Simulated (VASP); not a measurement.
**Run report: Rh, workfunction calculation (part 1 of 2)**

- system: Rh (slab, 4 atoms in the cell)
- method: Kohn-Sham DFT of a periodic cell, r2SCAN with rVV10, VASP PAW PBE potentials, recommended (VASP 6.6.1)

The run did not end well. It belongs to a series of runs on one base structure; here: ladder = r2scan-rvv10.

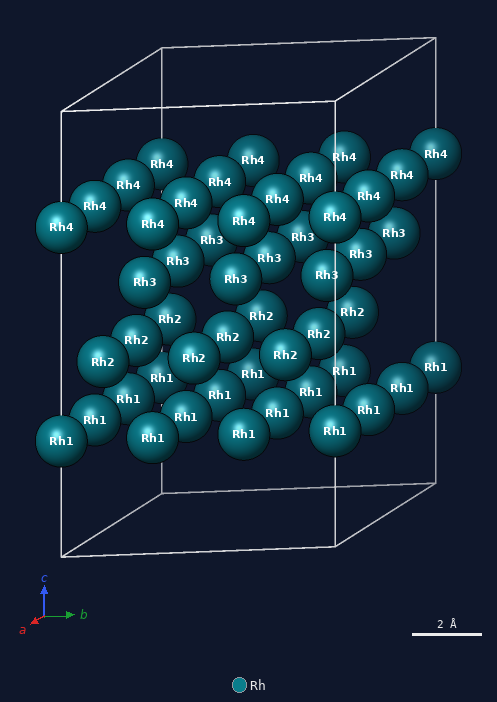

**Figure 1.** The input geometry (spheres-only view of the 3 × 3 repeat of the cell, with the vacuum cut short, seen slightly off an axis; atoms are numbered from 1 in the order of the input).

## Outcome

- outcome: ended with an error
- hardware: 2 threads of AMD EPYC (Zen 3), 1656 GiB of memory available, shared host
- wall time: 38 min (CPU time 76 min)

## What went wrong

The run ended with an error. Further notes kept with the run: ELF: KPAR>1 not implemented, sorry. ---->  I REFUSE TO CONTINUE WITH THIS SICK JOB ... BYE!!! <----.

## INCAR
```
SYSTEM = Rh
PREC     = Accurate       ! precision mode
ENCUT    = 520            ! plane-wave cutoff, eV
EDIFF    = 1E-6           ! SCF threshold, eV
ISMEAR   = 1              ! smearing method
SIGMA    = 0.1            ! smearing width, eV
LREAL    = .False.        ! projectors in reciprocal space
LASPH    = .True.         ! aspherical terms in the spheres
NELM     = 100            ! most SCF steps
ALGO     = Normal         ! electronic algorithm
ISIF     = 2              ! what is computed and relaxed
LWAVE    = .False.        ! write WAVECAR
LCHARG   = .True.         ! write CHGCAR
LDIPOL   = .True.       
IDIPOL   = 3            
DIPOL    = 0.5 0.5 0.500
METAGGA  = R2SCAN         ! meta-GGA
LMIXTAU  = .True.       
LUSE_VDW = .True.       
IVDW_NL  = 2            
BPARAM   = 11.95        
CPARAM   = 0.0093       
LELF     = .True.         ! ELF
LVHAR    = .True.       
LVACPOTAV= .True.       
KPAR     = 2
```

## KPOINTS
```
regular mesh
0
Gamma
  16 16 1
  0 0 0
```

## POSCAR
```
Rh                                      
1.0
    2.6997849600      0.0000000000      0.0000000000
   -1.3498924800      2.3380823200      0.0000000000
    0.0000000000      0.0000000000     27.2693498400
  Rh            
     4
Direct
     0.0000000000000000    0.0000000000000000    0.3817698998241865
     0.6666669999999968    0.3333330000000032    0.4606934385637524
     0.3333340000000007    0.6666659999999993    0.5393065614362476
     0.0000000000000000    1.0000000000000000    0.6182301001758135
```

Launched with:
```bash
cat potpaw_PBE.64/Rh_pv/POTCAR > POTCAR
mpirun -np 2 vasp_std > vasp.out
```

## OSZICAR
```
N       E                     dE             d eps       ncg     rms          rms(c)
DAV:   1     0.509518210302E+03    0.50952E+03   -0.39023E+04  2840   0.158E+03
DAV:   2    -0.964291335794E+02   -0.60595E+03   -0.59285E+03  2428   0.462E+02
DAV:   3    -0.112866242703E+03   -0.16437E+02   -0.15324E+02  2372   0.813E+01
DAV:   4    -0.113260928399E+03   -0.39469E+00   -0.39138E+00  2600   0.113E+01
DAV:   5    -0.113273283729E+03   -0.12355E-01   -0.12312E-01  2684   0.166E+00    0.239E+01
DAV:   6    -0.104710005831E+03    0.85633E+01   -0.16058E+01  2224   0.329E+01    0.607E+00
DAV:   7    -0.106270528795E+03   -0.15605E+01   -0.11040E+01  2316   0.226E+01    0.126E+01
DAV:   8    -0.103795164198E+03    0.24754E+01   -0.91249E+00  2440   0.193E+01    0.209E+00
DAV:   9    -0.102652871360E+03    0.11423E+01   -0.33870E-01  2244   0.455E+00    0.135E+00
DAV:  10    -0.101217050362E+03    0.14358E+01   -0.33845E-02  2280   0.179E+00    0.759E-01
[... 64 further cycles ...]
DAV:  75    -0.932632223947E+02   -0.99153E-03   -0.35749E-04  1976   0.125E-01    0.532E-03
DAV:  76    -0.932627480563E+02    0.47434E-03   -0.40872E-04  2296   0.827E-02    0.124E-02
DAV:  77    -0.932628750912E+02   -0.12703E-03   -0.10012E-05  2012   0.140E-02    0.120E-02
DAV:  78    -0.932630225445E+02   -0.14745E-03   -0.54586E-06  1984   0.109E-02    0.114E-02
DAV:  79    -0.932629895235E+02    0.33021E-04   -0.78953E-07  1312   0.512E-03    0.127E-02
DAV:  80    -0.932632261275E+02   -0.23660E-03   -0.24797E-05  2044   0.246E-02    0.121E-02
DAV:  81    -0.932632566116E+02   -0.30484E-04   -0.56491E-05  1992   0.383E-02    0.948E-03
DAV:  82    -0.932632607975E+02   -0.41859E-05   -0.20446E-06  1624   0.813E-03    0.940E-03
DAV:  83    -0.932632657442E+02   -0.49467E-05   -0.19272E-06  1584   0.103E-02    0.996E-03
DAV:  84    -0.932632650518E+02    0.69243E-06   -0.48614E-08  1208   0.170E-03
   1 F= -.93263265E+02 E0= -.93261557E+02  d E =-.512415E-02
```

## Parts of OUTCAR
```
SYSTEM = Rh
   PREC = Accurate
   ENCUT = 520
   EDIFF = 1E-6
   ISMEAR = 1
   LREAL = .False.
   LASPH = .True.
   NELM = 100
   ISIF = 2
   METAGGA = R2SCAN
   IVDW_NL = 2
   BPARAM = 11.95

 ion  position               nearest neighbor table
   1  0.000  0.000  0.382-   2 2.66   2 2.66   2 2.66
   2  0.667  0.333  0.461-   3 2.65   3 2.65   3 2.65   1 2.66   1 2.66   1 2.66
   3  0.333  0.667  0.539-   2 2.65   2 2.65   2 2.65   4 2.66   4 2.66   4 2.66
   4  0.000  0.000  0.618-   3 2.66   3 2.66   3 2.66

  LATTYP: Found a hexagonal cell.
 ALAT       =     2.6997849600
 C/A-ratio  =    10.1005636538

  Lattice vectors:

 A1 = (   2.6997849600,   0.0000000000,   0.0000000000)
 A2 = (  -1.3498924800,   2.3380823200,   0.0000000000)
 A3 = (   0.0000000000,   0.0000000000,  27.2693498400)

Analysis of symmetry for initial positions (statically):
=====================================================================
 Subroutine PRICEL returns:
 Original cell was already a primitive cell.

 Routine SETGRP: Setting up the symmetry group for a
 hexagonal supercell.

 Subroutine GETGRP returns: Found 12 space group operations
 (whereof 12 operations were pure point group operations)
 out of a pool of 24 trial point group operations.

The static configuration has the point symmetry D_3d.

Analysis of symmetry for dynamics (positions and initial velocities):
=====================================================================
 Subroutine PRICEL returns:
 Original cell was already a primitive cell.

 Routine SETGRP: Setting up the symmetry group for a
 hexagonal supercell.

 Subroutine GETGRP returns: Found 12 space group operations
 (whereof 12 operations were pure point group operations)
 out of a pool of 24 trial point group operations.

The dynamic configuration has the point symmetry D_3d.

 Subroutine INISYM returns: Found 12 space group operations
 (whereof 12 operations are pure point group operations),
 and found     1 'primitive' translations

----------------------------------------------------------------------------------------

                                     Primitive cell

  volume of cell :     172.1328

  direct lattice vectors                    reciprocal lattice vectors
     2.699784960  0.000000000  0.000000000     0.370399871  0.213850469  0.000000000
    -1.349892480  2.338082320  0.000000000     0.000000000  0.427700937  0.000000000
     0.000000000  0.000000000 27.269349840     0.000000000  0.000000000  0.036671208

  length of vectors
     2.699784960  2.699784925 27.269349840     0.427700932  0.427700937  0.036671208

  position of ions in fractional coordinates (direct lattice)
     0.000000000  0.000000000  0.381769900
     0.666667000  0.333333000  0.460693439
     0.333334000  0.666666000  0.539306561
     0.000000000  0.000000000  0.618230100

  ion indices of the primitive-cell ions
   primitive index   ion index
                 1           1
                 2           2
                 3           3
                 4           4

----------------------------------------------------------------------------------------

 KPOINTS: regular mesh

Automatic generation of k-mesh.
 Grid dimensions read from file:
 generate k-points for:   16   16    1

 Generating k-lattice:

  Cartesian coordinates                     Fractional coordinates (reciprocal lattice)
     0.023149992  0.013365654  0.000000000     0.062500000  0.000000000  0.000000000
     0.000000000  0.026731309  0.000000000     0.000000000  0.062500000  0.000000000
     0.000000000  0.000000000  0.036671208     0.000000000  0.000000000  1.000000000

  Length of vectors
     0.026731308  0.026731309  0.036671208

  Shift w.r.t. Gamma in fractional coordinates (k-lattice)
     0.000000000  0.000000000  0.000000000

 Subroutine IBZKPT returns following result:
 ===========================================

 Found     30 irreducible k-points:

 Following reciprocal coordinates:
            Coordinates               Weight
  0.000000  0.000000  0.000000      1.000000
  0.062500  0.000000  0.000000      6.000000
  0.125000  0.000000  0.000000      6.000000
  0.187500 -0.000000  0.000000      6.000000
  0.250000  0.000000  0.000000      6.000000
  0.312500 -0.000000  0.000000      6.000000
  0.375000 -0.000000  0.000000      6.000000
  0.437500 -0.000000  0.000000      6.000000
  0.500000  0.000000  0.000000      3.000000
  0.062500  0.062500  0.000000      6.000000
  0.125000  0.062500  0.000000     12.000000
  0.187500  0.062500  0.000000     12.000000
  0.250000  0.062500  0.000000     12.000000
  0.312500  0.062500  0.000000     12.000000
  0.375000  0.062500  0.000000     12.000000
  0.437500  0.062500  0.000000     12.000000
  0.125000  0.125000  0.000000      6.000000
  0.187500  0.125000  0.000000     12.000000
  0.250000  0.125000  0.000000     12.000000
  0.312500  0.125000  0.000000     12.000000
  0.375000  0.125000  0.000000     12.000000
  0.437500  0.125000  0.000000      6.000000
  0.187500  0.187500  0.000000      6.000000
  0.250000  0.187500  0.000000     12.000000
 [... further k-points ...]
   k-points           NKPTS =     30   k-points in BZ     NKDIM =     30   number of bands    NBANDS=     36
   number of dos      NEDOS =    301   number of ions     NIONS =      4
   total plane-waves  NPLWV =  84000
   dimension x,y,z NGX =    20 NGY =   20 NGZ =  210
   dimension x,y,z NGXF=    40 NGYF=   40 NGZF=  420
   ions per type =               4
   NGX,Y,Z   is equivalent  to a cutoff of  12.32, 12.32, 12.80 a.u.
   NGXF,Y,Z  is equivalent  to a cutoff of  24.63, 24.63, 25.61 a.u.
 SYSTEM =  Rh
   PREC   = accura    normal or accurate (medium, high low for compatibility)
   ISTART =      0    job   : 0-new  1-cont  2-samecut
   ICHARG =      2    charge: 1-file 2-atom 10-const
   ISPIN  =      1    spin polarized calculation?
   LNONCOLLINEAR =      F non collinear calculations
   LSORBIT =      F    spin-orbit coupling
   LASPH  =      T    aspherical Exc in radial PAW
   ENCUT  =  520.0 eV  38.22 Ry    6.18 a.u.   5.02  5.02 50.70*2*pi/ulx,y,z
   NELM   =    100;   NELMIN=  2; NELMDL= -5     # of ELM steps
   EDIFF  = 0.1E-05   stopping-criterion for ELM
   LREAL  =      F    real-space projection
   EDIFFG = 0.1E-04   stopping-criterion for IOM
   NSW    =      0    number of steps for IOM
   IBRION =     -1    ionic relax: 0-MD 1-quasi-New 2-CG
   NFREE  =      0    steps in history (QN), initial steepest desc. (CG)
   ISIF   =      2    stress and relaxation
   ISYM   =      2    0-nonsym 1-usesym 2-fastsym
   POTIM  = 0.5000    time-step for ionic-motion
   TEBEG  =    0.0;   TEEND  =   0.0 temperature during run
   PSTRESS=    0.0 pullay stress
   NELECT =      60.0000    total number of electrons
   NUPDOWN=      -1.0000    fix difference up-down
   EMIN   =  10.00;   EMAX   =-10.00  energy-range for DOS
   EFERMI =   0.00;   METHOD = LEGACY
   ISMEAR =     1;   SIGMA  =   0.10  broadening in eV -4-tet -1-fermi 0-gaus
   EFERMI_NEDOS =   21; number of points for ismear=-14 and -15
   IALGO  =     38    algorithm
   IMIX   =      4    mixing-type and parameters
     AMIX     =   0.40;   BMIX     =  1.00
     AMIX_MAG =   1.60;   BMIX_MAG =  1.00
  volume/ion in A,a.u.               =      43.03       290.40
  Fermi-wavevector in a.u.,A,eV,Ry     =   1.152137  2.177223 18.060630  1.327419
  Thomas-Fermi vector in A             =   2.288790
   LORBIT       =      0    0 simple, 1 ext, 2 COOP (PROOUT), +10 PAW based schemes
   METAGGA = R2SCAN    functional components
   LHFCALC =     F    Hartree Fock is set to
   AEXX    =    0.0000 exact exchange contribution
   IVDW_NL    =     2    kernel type
   BPARAM     =11.9500
   IVDW    =     0    specifies the selected vdW correction
   LEPSILON=     F    determine dielectric tensor
   LRPA    =     F    only Hartree local field effects (RPA)
 non-spin polarized calculation
 Methfessel and Paxton  Order N= 1 SIGMA  =   0.10
  energy-cutoff  :      520.00
  volume of cell :      172.13
 maximum number of plane-waves:      4691
```
